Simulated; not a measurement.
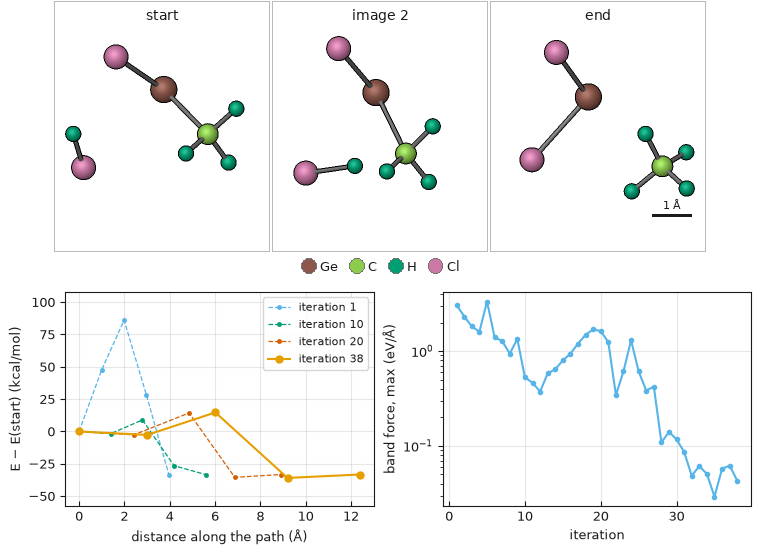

NEB run on CH4Cl2Ge, made up at the start of CH$_{3}$ClGe and HCl. Images are numbered from 0 (start) to 4 (end). The plot follows the band through its iterations. Style: ball-and-stick. Shown at a tilt.

Level of theory: RKS BHLYP-D4/6-31G. Run with 3 movable images; climbing image.

Question: Judge this run.

Answer: The result isn't final. The run hit its time limit after 38 iterations, unconverged. The largest component of the band force went from 3.1 to 0.043 eV/Å. The barrier read from it is provisional, though the highest image hardly moved in the last two iterations. The largest force component is 1.10 eV/Å at the start and 1.79 eV/Å at the end; unless such forces sit on atoms held in place, that end is no minimum, and the barrier measured from it can be far off. The first iteration put the highest image at 86.1 kcal/mol. Relative to the start the highest point is image 2 at +14.7 kcal/mol and the end lies at −33.3 kcal/mol, but the profile dips to −35.9 kcal/mol at image 3 on the way, so there may be an intermediate minimum, or an end is no minimum.

Limits of the set-up: the start holds two separate molecules, 2.4 Å apart at their closest, whose relative position is a soft coordinate; the basis has no polarisation functions, which atoms past neon need.

Cost: 8.7 min on 4 threads of Intel Xeon @ 2.50GHz, with other jobs on the host.
